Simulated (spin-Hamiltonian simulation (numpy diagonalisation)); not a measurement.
# Angular dependence of the EPR lines of Ag²⁺

Each point is a computed resonance of Ag²⁺ at 9.4 GHz for one direction of the field in the zx plane. Spin S = 1/2; g = 2.0721, 2.1028 and 2.2182 along x, y and z. Nuclei are left out.

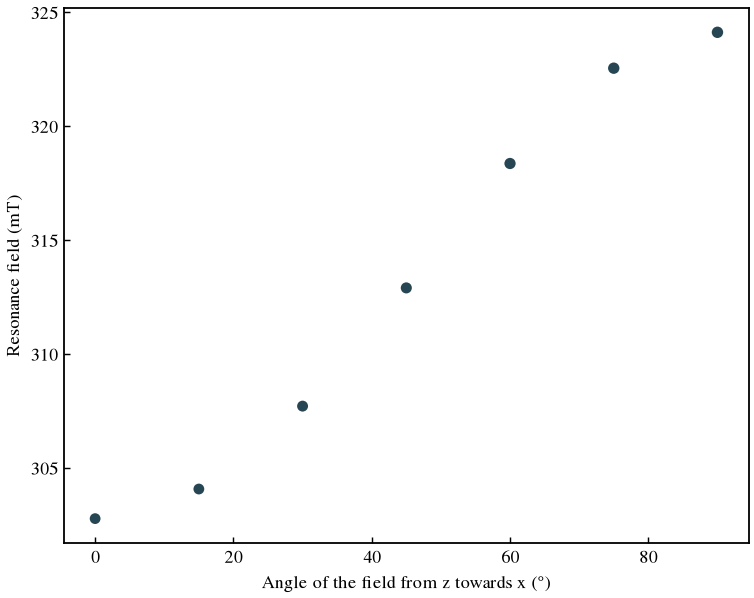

A spin 1/2 has one line at each angle. It sits at 302.8 mT with the field along z and at 324.1 mT along x, which gives g = 2.218 and 2.072 by hν = g μ_B B. In between g follows g² = gz² cos²θ + gx² sin²θ.
